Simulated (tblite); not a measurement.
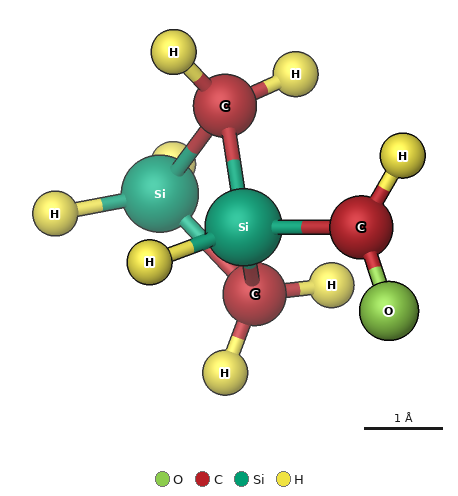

The structure as given in the input (ball-and-stick view, seen at a tilt). Bond lengths as drawn: C–H 1.09 Å, C–O 1.23 Å, C–Si 1.83 to 1.89 Å and H–Si 1.45 to 1.47 Å.

C$_{3}$H$_{8}$OSi$_{2}$: geometry relaxation (part 1 of 3)

The run: geometry relaxation of C$_{3}$H$_{8}$OSi$_{2}$. Method and program: GFN2-xTB geometry optimisation, gas phase (tblite 0.8.0).

It belongs to a series of runs on one base structure; here: H on Si replaced by CHO.

The input:
```
{"job": {"kind": "relax", "xc": "GFN2-xTB", "basis": "xTB"}, "charge": 0, "multiplicity": 1}
O      2.622200    -1.910800     0.007100
C      2.259200    -0.752100    -0.203800
Si     0.660200    -0.240600     0.516800
C     -0.021400     1.371800    -0.199600
Si    -1.709000     0.600300     0.114300
C     -0.854800    -1.037600    -0.263500
H      2.859900    -0.040000    -0.768400
H      0.563500    -0.328600     1.979500
H      0.229900     2.216500     0.446400
H      0.150500     1.499200    -1.263500
H     -2.738600     0.971700    -0.847700
H     -2.037000     0.751800     1.518900
H     -0.704500    -1.215700    -1.325300
H     -1.280700    -1.886400     0.266700
```

The first line tells a small driver script what to run in tblite; the rest is the geometry in Å.

Machine: 1 CPU thread, shared host.

Run as:
```bash
OMP_NUM_THREADS=1 python <driver script> task.json out
```

Output:
```
step      E/eV     max force
  0    -487.44684    2.656
  1    -487.52257    3.070
  2    -487.61348    0.833
  3    -487.70431    0.919
  4    -487.80083    1.303
  5    -487.83158    0.783
  6    -487.84698    0.295
  7    -487.85442    0.443
  8    -487.87089    0.702
  9    -487.88671    0.549
 10    -487.89895    0.289
 11    -487.90752    0.274
 12    -487.91559    0.377
 13    -487.92219    0.374
 14    -487.92799    0.218
 15    -487.93220    0.166
 16    -487.93586    0.232
 17    -487.94036    0.234
 18    -487.94593    0.272
 19    -487.95153    0.190
 20    -487.95637    0.213
 21    -487.96057    0.200
 22    -487.96452    0.218
 23    -487.96843    0.203
 24    -487.97192    0.132
 25    -487.97492    0.162
 26    -487.97783    0.170
 27    -487.98108    0.199
 28    -487.98471    0.205
 29    -487.98870    0.184
 30    -487.99291    0.195
 31    -487.99688    0.182
 32    -488.00021    0.138
 33    -488.00301    0.150
 34    -488.00554    0.130
 35    -488.00807    0.132
 36    -488.01093    0.121
 37    -488.01465    0.196
 38    -488.01931    0.244
 39    -488.02413    0.202
 40    -488.02799    0.152
 41    -488.02881    0.221
 42    -488.03149    0.228
 43    -488.03313    0.157
 44    -488.03791    0.100
 45    -488.04172    0.166
 46    -488.04584    0.191
 47    -488.04952    0.159
 48    -488.05392    0.126
 49    -488.05835    0.164
 50    -488.06241    0.187
 51    -488.06595    0.187
 52    -488.06943    0.156
 53    -488.07296    0.195
 54    -488.06131    0.510
 55    -488.07842    0.157
 56    -488.08043    0.108
 57    -488.08413    0.200
 58    -488.08520    0.141
 59    -488.08829    0.082
 60    -488.08986    0.099
 61    -488.09100    0.090
 62    -488.09200    0.105
 63    -488.09357    0.069
 64    -488.09470    0.112
 65    -488.09529    0.096
 66    -488.09611    0.089
 67    -488.09691    0.080
 68    -488.09721    0.079
 69    -488.09762    0.080
 70    -488.09831    0.080
 71    -488.09879    0.062
 72    -488.09935    0.083
 73    -488.10008    0.052
 74    -488.10037    0.039
 75    -488.10066    0.063
 76    -488.10092    0.056
 77    -488.10127    0.082
 78    -488.10166    0.060
 79    -488.10229    0.061
 80    -488.10271    0.062
 81    -488.10323    0.077
 82    -488.10356    0.040
 83    -488.10384    0.048
 84    -488.10409    0.037
 85    -488.10433    0.033
 86    -488.10463    0.044
 87    -488.10500    0.054
 88    -488.10546    0.056
 89    -488.10588    0.082
 90    -488.10637    0.077
 91    -488.10680    0.062
 92    -488.10741    0.051
 93    -488.10775    0.034
 94    -488.10810    0.049
 95    -488.10839    0.059
 96    -488.10891    0.064
 97    -488.10981    0.068
 98    -488.11087    0.057
 99    -488.11120    0.035
100    -488.11136    0.022
101    -488.11141    0.029
102    -488.11148    0.019
103    -488.11159    0.062
104    -488.11175    0.034
105    -488.11195    0.058
106    -488.11211    0.045
107    -488.11222    0.033
108    -488.11229    0.016
109    -488.11233    0.016
110    -488.11237    0.025
111    -488.11239    0.008
```

Trajectory as extended XYZ (Å, eV, eV/Å), 34 of the 112 frames kept, from step=0 to step=111:
```
14
Properties=species:S:1:pos:R:3:forces:R:3 step=0 energy=-487.44684
O     2.6222   -1.9108    0.0071    0.0530   1.5500  -0.6290
C     2.2592   -0.7521   -0.2038    1.3080  -2.2520   0.5190
Si    0.6602   -0.2406    0.5168   -0.7070   0.3000   0.4750
C    -0.0214    1.3718   -0.1996    0.2540   0.5340   0.9790
Si   -1.7090    0.6003    0.1143   -0.9430   0.4880  -0.6940
C    -0.8548   -1.0376   -0.2635   -0.4090  -0.7260   0.5220
H     2.8599   -0.0400   -0.7684    0.4780  -0.0830  -0.3610
H     0.5635   -0.3286    1.9795    0.2920  -0.0160  -0.1030
H     0.2299    2.2165    0.4464   -0.0320   0.2610  -0.8330
H     0.1505    1.4992   -1.2635    0.2490   0.4120   0.2820
H    -2.7386    0.9717   -0.8477   -0.1840   0.0540   0.0800
H    -2.0370    0.7518    1.5189   -0.2170  -0.0270   0.0910
H    -0.7045   -1.2157   -1.3253   -0.2780  -0.2580   0.1680
H    -1.2807   -1.8864    0.2667    0.1370  -0.2380  -0.4960
14
Properties=species:S:1:pos:R:3:forces:R:3 step=3 energy=-487.70431
O     2.6639   -1.9194   -0.0160    0.1530   0.7110  -0.2920
C     2.2891   -0.7758   -0.1847    0.4490  -0.7860   0.1610
Si    0.6404   -0.2326    0.5318    0.2910  -0.2220  -0.0990
C    -0.0211    1.3868   -0.1670   -0.2390   0.0810   0.0490
Si   -1.7458    0.6204    0.0864    0.0630  -0.0370   0.1170
C    -0.8754   -1.0534   -0.2441   -0.2150   0.1790   0.1050
H     2.8862   -0.0531   -0.7858    0.0950  -0.2910   0.0180
H     0.5816   -0.3299    1.9806    0.2040  -0.0140   0.1840
H     0.2331    2.2536    0.4093    0.0410   0.5630  -0.1510
H     0.1661    1.5236   -1.2336    0.1840   0.1910   0.3200
H    -2.7625    0.9800   -0.8534   -0.5160   0.1980  -0.2830
H    -2.0520    0.7500    1.5176   -0.2170  -0.0120  -0.2270
H    -0.7230   -1.2324   -1.3091   -0.1990  -0.1600   0.1970
H    -1.2812   -1.9183    0.2457   -0.0940  -0.4000  -0.0980
14
Properties=species:S:1:pos:R:3:forces:R:3 step=7 energy=-487.85442
O     2.7457   -1.9296   -0.0480    0.2280  -0.3670   0.1000
C     2.3370   -0.8085   -0.1762   -0.1620   0.1910  -0.1350
Si    0.6567   -0.2472    0.5317    0.0080   0.0350  -0.0150
C    -0.0382    1.4124   -0.1283    0.0820  -0.0500  -0.0010
Si   -1.7788    0.6355    0.0646   -0.0080   0.0040  -0.1190
C    -0.9097   -1.0564   -0.2133    0.1010   0.0090   0.0190
H     2.9194   -0.0939   -0.7945    0.0610   0.0800  -0.0030
H     0.6274   -0.3334    1.9980    0.1790  -0.0200  -0.0880
H     0.2305    2.3388    0.3683   -0.1600  -0.0650   0.1490
H     0.2005    1.5607   -1.1799    0.0220  -0.0560  -0.0210
H    -2.8331    1.0073   -0.8794    0.0280   0.0080   0.0970
H    -2.1005    0.7489    1.4878   -0.2550   0.0320  -0.0950
H    -0.7644   -1.2602   -1.2736   -0.0700   0.0440  -0.0070
H    -1.2931   -1.9749    0.2206   -0.0550   0.1540   0.1200
14
Properties=species:S:1:pos:R:3:forces:R:3 step=10 energy=-487.89895
O     2.8040   -1.9427   -0.0382    0.0440  -0.1470  -0.0400
C     2.3480   -0.8441   -0.2144    0.0630   0.2000   0.1990
Si    0.6847   -0.2576    0.5172   -0.1810   0.1000   0.0530
C    -0.0299    1.4150   -0.1173   -0.0440  -0.1360  -0.0140
Si   -1.7800    0.6341    0.0421   -0.0290   0.1330  -0.0110
C    -0.8989   -1.0510   -0.1986   -0.1310   0.0560  -0.0870
H     2.9362   -0.0973   -0.7857    0.0730  -0.0100  -0.1550
H     0.6967   -0.3406    1.9876    0.1530  -0.0260  -0.1500
H     0.1824    2.3495    0.4013   -0.0180  -0.2270  -0.0390
H     0.2213    1.5563   -1.1713    0.0030   0.0880   0.1440
H    -2.8596    1.0236   -0.8699    0.1280  -0.0360   0.0080
H    -2.1938    0.7581    1.4386   -0.1260   0.0250  -0.0080
H    -0.7985   -1.2573   -1.2620    0.0590  -0.0580  -0.0380
H    -1.3134   -1.9465    0.2484    0.0080   0.0400   0.1400
14
Properties=species:S:1:pos:R:3:forces:R:3 step=13 energy=-487.92219
O     2.8306   -1.9506   -0.0404   -0.1920   0.3200  -0.0310
C     2.3670   -0.8478   -0.2080    0.1320  -0.0830   0.0460
Si    0.6831   -0.2575    0.5116    0.1330  -0.1790  -0.1200
C    -0.0333    1.4032   -0.1121   -0.0800   0.0420   0.0020
Si   -1.7854    0.6465    0.0330   -0.0550  -0.0600   0.1070
C    -0.9107   -1.0431   -0.1995   -0.0520  -0.0120   0.0180
H     2.9518   -0.1033   -0.7987   -0.0260  -0.0930  -0.0100
H     0.7505   -0.3476    1.9683    0.0730  -0.0230   0.0690
H     0.1585    2.3290    0.4153    0.0930  -0.0160   0.0970
H     0.2328    1.5660   -1.1532    0.0070   0.0810  -0.0530
H    -2.8595    1.0290   -0.8688   -0.0170   0.0400  -0.1860
H    -2.2556    0.7663    1.4130   -0.0370   0.0300   0.0140
H    -0.8084   -1.2647   -1.2605    0.0150  -0.0910   0.0240
H    -1.3221   -1.9258    0.2780    0.0040   0.0410   0.0230
14
Properties=species:S:1:pos:R:3:forces:R:3 step=17 energy=-487.94036
O     2.8363   -1.9393   -0.0369    0.0840  -0.1930   0.0880
C     2.3872   -0.8375   -0.2087   -0.1490   0.0960  -0.1530
Si    0.6953   -0.2768    0.4928   -0.1120   0.1860   0.0860
C    -0.0427    1.3973   -0.1066    0.0490  -0.0040   0.0400
Si   -1.8035    0.6483    0.0332    0.0210   0.0310  -0.1010
C    -0.9217   -1.0402   -0.1954    0.0350  -0.0290   0.0460
H     2.9683   -0.1156   -0.8166    0.0700   0.1020  -0.0560
H     0.8144   -0.3598    1.9560   -0.0010  -0.0300  -0.0700
H     0.1565    2.3057    0.4515    0.0680  -0.0390   0.0430
H     0.2389    1.5914   -1.1430   -0.0900   0.0470   0.0810
H    -2.8565    1.0402   -0.9046    0.0960  -0.0210  -0.0730
H    -2.3209    0.7802    1.3960    0.0150   0.0070  -0.0030
H    -0.8194   -1.2908   -1.2508   -0.0570  -0.0650   0.0560
H    -1.3327   -1.9035    0.3109   -0.0280  -0.0880   0.0160
14
Properties=species:S:1:pos:R:3:forces:R:3 step=20 energy=-487.95637
O     2.8353   -1.9280   -0.0205   -0.0170   0.1280  -0.0600
C     2.3870   -0.8289   -0.2372    0.0230  -0.1030   0.0120
Si    0.6959   -0.2730    0.4841    0.0030   0.0430  -0.0390
C    -0.0457    1.3982   -0.0934   -0.0630   0.0230   0.0520
Si   -1.8195    0.6490    0.0224    0.1350   0.0480  -0.0110
C    -0.9262   -1.0470   -0.1803   -0.1190   0.0200   0.0310
H     2.9907   -0.1130   -0.8408   -0.0630  -0.0390  -0.0020
H     0.8680   -0.3771    1.9393   -0.0390  -0.0120  -0.0410
H     0.1769    2.2803    0.4988   -0.0380  -0.0040  -0.0150
H     0.2253    1.6270   -1.1261   -0.0500   0.0240   0.1210
H    -2.8348    1.0477   -0.9633    0.1570  -0.0630   0.0440
H    -2.3695    0.7949    1.3828    0.0740  -0.0170  -0.1990
H    -0.8386   -1.3314   -1.2287   -0.0230   0.0020   0.0430
H    -1.3457   -1.8991    0.3408    0.0210  -0.0510   0.0650
14
Properties=species:S:1:pos:R:3:forces:R:3 step=24 energy=-487.97192
O     2.8438   -1.9110   -0.0152    0.0300  -0.0840  -0.0430
C     2.3868   -0.8252   -0.2658   -0.0100   0.0540   0.0400
Si    0.6977   -0.2720    0.4638   -0.0170  -0.1120   0.0010
C    -0.0548    1.4043   -0.0669    0.1100   0.0130   0.0190
Si   -1.8128    0.6552    0.0059   -0.0290  -0.0710  -0.0070
C    -0.9469   -1.0523   -0.1564    0.1040  -0.0540   0.0080
H     2.9988   -0.1186   -0.8684   -0.0830   0.0150  -0.0590
H     0.9213   -0.3977    1.9104   -0.0760   0.0090  -0.0140
H     0.1800    2.2597    0.5530   -0.0800   0.0930   0.0500
H     0.2062    1.6707   -1.0876    0.0530   0.0530  -0.0350
H    -2.7803    1.0440   -1.0164    0.0280  -0.0050  -0.0890
H    -2.4165    0.8088    1.3253   -0.0190   0.0180   0.0670
H    -0.8680   -1.3705   -1.1953   -0.0360   0.0090   0.0080
H    -1.3559   -1.8959    0.3914    0.0240   0.0620   0.0530
14
Properties=species:S:1:pos:R:3:forces:R:3 step=27 energy=-487.98108
O     2.8530   -1.9038   -0.0211    0.0670  -0.0930  -0.0350
C     2.3881   -0.8233   -0.2803   -0.0070  -0.0250  -0.0380
Si    0.7004   -0.2877    0.4481    0.0210   0.1760   0.0900
C    -0.0468    1.4105   -0.0453   -0.0190  -0.0380  -0.0330
Si   -1.8070    0.6494   -0.0053    0.0120   0.0540  -0.0070
C    -0.9477   -1.0625   -0.1383    0.0010   0.0260  -0.0370
H     2.9870   -0.1210   -0.8968   -0.0390   0.0470  -0.0690
H     0.9452   -0.4113    1.8885   -0.0840  -0.0100   0.0600
H     0.1652    2.2585    0.6002   -0.0490  -0.0660  -0.0400
H     0.2026    1.7096   -1.0630    0.0960   0.0250   0.0810
H    -2.7334    1.0388   -1.0670    0.0270  -0.0280  -0.0610
H    -2.4534    0.8215    1.2895   -0.0340   0.0100   0.0900
H    -0.8954   -1.3969   -1.1710   -0.0130  -0.0730  -0.0440
H    -1.3585   -1.8823    0.4396    0.0200  -0.0060   0.0430
14
Properties=species:S:1:pos:R:3:forces:R:3 step=30 energy=-487.99291
O     2.8649   -1.9071   -0.0443   -0.0270   0.1790  -0.0730
C     2.3871   -0.8268   -0.2908    0.0100  -0.1030  -0.0890
Si    0.7034   -0.2821    0.4497    0.0780   0.0090  -0.0100
C    -0.0390    1.4159   -0.0289   -0.1490   0.0480  -0.0270
Si   -1.7987    0.6479   -0.0134   -0.0520   0.0280   0.0200
C    -0.9443   -1.0720   -0.1273   -0.0510   0.0850  -0.0010
H     2.9539   -0.1173   -0.9368   -0.0260  -0.0750   0.0170
H     0.9252   -0.4222    1.8855   -0.0340  -0.0090   0.1740
H     0.1422    2.2592    0.6311    0.0150  -0.0890   0.0410
H     0.2188    1.7520   -1.0305    0.1080  -0.0350  -0.0090
H    -2.6762    1.0232   -1.1256    0.0220  -0.0290   0.0430
H    -2.4688    0.8323    1.2776    0.0160   0.0000  -0.0900
H    -0.9205   -1.4303   -1.1548    0.0390  -0.0650   0.0550
H    -1.3487   -1.8732    0.4864    0.0520   0.0560  -0.0520
14
Properties=species:S:1:pos:R:3:forces:R:3 step=34 energy=-488.00554
O     2.8866   -1.8930   -0.0754   -0.0050  -0.0590  -0.0150
C     2.3803   -0.8313   -0.3309   -0.0530   0.1010   0.0190
Si    0.7144   -0.2784    0.4483   -0.0890  -0.0220   0.0810
C    -0.0489    1.4252   -0.0083    0.1120  -0.0490   0.0430
Si   -1.8004    0.6505   -0.0307    0.0210  -0.0070  -0.0780
C    -0.9474   -1.0678   -0.1082    0.0470  -0.0190   0.0220
H     2.9232   -0.1250   -0.9931   -0.0040   0.0210  -0.0930
H     0.9293   -0.4425    1.8947   -0.0130   0.0220  -0.0490
H     0.1146    2.2307    0.7006    0.0200  -0.0150   0.0060
H     0.2529    1.8031   -0.9846    0.0010  -0.0410   0.0610
H    -2.6015    1.0039   -1.1991   -0.0910   0.0090  -0.0060
H    -2.5192    0.8524    1.2270   -0.0150   0.0120  -0.0510
H    -0.9493   -1.4890   -1.1128    0.0770   0.0290   0.0630
H    -1.3354   -1.8393    0.5503   -0.0090   0.0170  -0.0030
14
Properties=species:S:1:pos:R:3:forces:R:3 step=37 energy=-488.01465
O     2.9060   -1.8710   -0.1105   -0.1020   0.0050   0.0180
C     2.3708   -0.8234   -0.3730    0.0630   0.0030  -0.0150
Si    0.7139   -0.2887    0.4515    0.1730   0.0910  -0.0170
C    -0.0418    1.4269    0.0308   -0.0130  -0.0510   0.0430
Si   -1.7973    0.6534   -0.0685    0.0720   0.0510  -0.0320
C    -0.9498   -1.0678   -0.0758   -0.0190  -0.0440   0.0200
H     2.8931   -0.1350   -1.0744   -0.1330   0.0550  -0.0280
H     0.9566   -0.4646    1.8856    0.0170  -0.0040   0.0590
H     0.0890    2.1924    0.7912    0.0380  -0.0150  -0.0640
H     0.2838    1.8565   -0.9162    0.0130  -0.0370   0.1010
H    -2.5327    0.9869   -1.2843   -0.0850   0.0080  -0.0270
H    -2.5940    0.8799    1.1374   -0.0010   0.0090  -0.0460
H    -0.9691   -1.5510   -1.0468    0.0830  -0.0050  -0.0790
H    -1.3291   -1.7950    0.6309   -0.1060  -0.0650   0.0690
14
Properties=species:S:1:pos:R:3:forces:R:3 step=40 energy=-488.02799
O     2.9099   -1.8457   -0.1629   -0.0430   0.0600  -0.0130
C     2.3563   -0.8069   -0.4247    0.0040  -0.0610   0.0080
Si    0.7308   -0.2903    0.4698    0.0650  -0.0390  -0.0080
C    -0.0291    1.4195    0.0830   -0.0900   0.0700  -0.0140
Si   -1.7809    0.6607   -0.1244   -0.0220  -0.0700   0.0410
C    -0.9452   -1.0704   -0.0346    0.0160  -0.0410   0.0050
H     2.8226   -0.1382   -1.1844   -0.1300   0.0140   0.0320
H     0.9657   -0.4850    1.8990    0.1120  -0.0260   0.1000
H     0.0642    2.1452    0.8838    0.0140   0.0490   0.0000
H     0.3377    1.8999   -0.8183    0.0480   0.0280  -0.0420
H    -2.4759    0.9631   -1.3779    0.0390  -0.0040   0.0200
H    -2.6648    0.9124    1.0180    0.0420   0.0100  -0.0520
H    -0.9607   -1.6184   -0.9721    0.0400   0.0010  -0.0320
H    -1.3311   -1.7463    0.7236   -0.0940   0.0090  -0.0460
14
Properties=species:S:1:pos:R:3:forces:R:3 step=44 energy=-488.03791
O     2.9053   -1.8451   -0.1759    0.0010   0.0280  -0.0130
C     2.3440   -0.8080   -0.4232   -0.0450   0.0060  -0.0010
Si    0.7321   -0.2906    0.4917    0.0170   0.0580   0.0220
C    -0.0283    1.4234    0.0836    0.0300  -0.0120  -0.0010
Si   -1.7759    0.6494   -0.1301    0.0650   0.0680   0.0040
C    -0.9342   -1.0755   -0.0333   -0.0620  -0.0010  -0.0150
H     2.7845   -0.1326   -1.1927   -0.0870  -0.0200   0.0320
H     0.9694   -0.4850    1.9234    0.0930  -0.0160   0.0340
H     0.0643    2.1577    0.8801   -0.0280  -0.0110  -0.0560
H     0.3572    1.8946   -0.8190   -0.0260  -0.0270   0.0360
H    -2.4815    0.9592   -1.3735    0.0360  -0.0140  -0.0270
H    -2.6530    0.9153    1.0089   -0.0080  -0.0020   0.0220
H    -0.9371   -1.6166   -0.9750    0.0540  -0.0160  -0.0160
H    -1.3476   -1.7467    0.7129   -0.0400  -0.0410  -0.0210
14
Properties=species:S:1:pos:R:3:forces:R:3 step=47 energy=-488.04952
O     2.8953   -1.8224   -0.2252   -0.0460   0.1120   0.0010
C     2.2994   -0.7966   -0.4415   -0.0050  -0.0460  -0.0380
Si    0.7282   -0.2870    0.5493    0.0980  -0.0420  -0.0640
C    -0.0153    1.4277    0.1102    0.0360  -0.0610   0.0360
Si   -1.7504    0.6396   -0.1664    0.0090   0.1550   0.0350
C    -0.9240   -1.0879   -0.0122   -0.0450   0.0690   0.0190
H     2.6682   -0.1275   -1.2568   -0.0850  -0.0470   0.0860
H     1.0085   -0.5003    1.9709    0.0510   0.0060  -0.0020
H     0.0549    2.1560    0.9156   -0.0990  -0.0240  -0.0720
H     0.4041    1.9091   -0.7724   -0.0280  -0.0790   0.0380
H    -2.4413    0.9360   -1.4190    0.0630  -0.0110  -0.0860
H    -2.6615    0.9369    0.9378   -0.0130  -0.0250   0.0540
H    -0.8799   -1.6505   -0.9427    0.0100   0.0220   0.0590
H    -1.3869   -1.7336    0.7304    0.0560  -0.0300  -0.0680
14
Properties=species:S:1:pos:R:3:forces:R:3 step=50 energy=-488.06241
O     2.8946   -1.7823   -0.2927   -0.0110   0.0260   0.0290
C     2.2416   -0.7875   -0.4848    0.0330  -0.0560   0.0200
Si    0.7358   -0.2930    0.5950   -0.0320  -0.0740   0.0310
C     0.0058    1.4268    0.1590   -0.0880   0.0030   0.0200
Si   -1.7131    0.6542   -0.2099   -0.1550  -0.1040  -0.0010
C    -0.9221   -1.0878    0.0250    0.0930   0.0370   0.0370
H     2.5118   -0.1328   -1.3416   -0.0330   0.0320  -0.0400
H     1.0559   -0.5258    2.0069    0.0450   0.0210  -0.0570
H     0.0026    2.1368    0.9823    0.0130  -0.0170  -0.0340
H     0.4568    1.9401   -0.6878    0.0280  -0.0690   0.0310
H    -2.3258    0.8941   -1.5179    0.0910   0.0260  -0.0150
H    -2.6956    0.9651    0.8340    0.0380  -0.0130  -0.0210
H    -0.8428   -1.7048   -0.8716   -0.0700   0.1380   0.0800
H    -1.4060   -1.7036    0.7819    0.0470   0.0510  -0.0790
```

Run time: the GFN2-xTB geometry optimisation behind this (14 atoms in its input) took 1.2 s on one thread of Arm Neoverse N1, with a peak memory of 0.18 GiB. The machine was shared with other jobs.
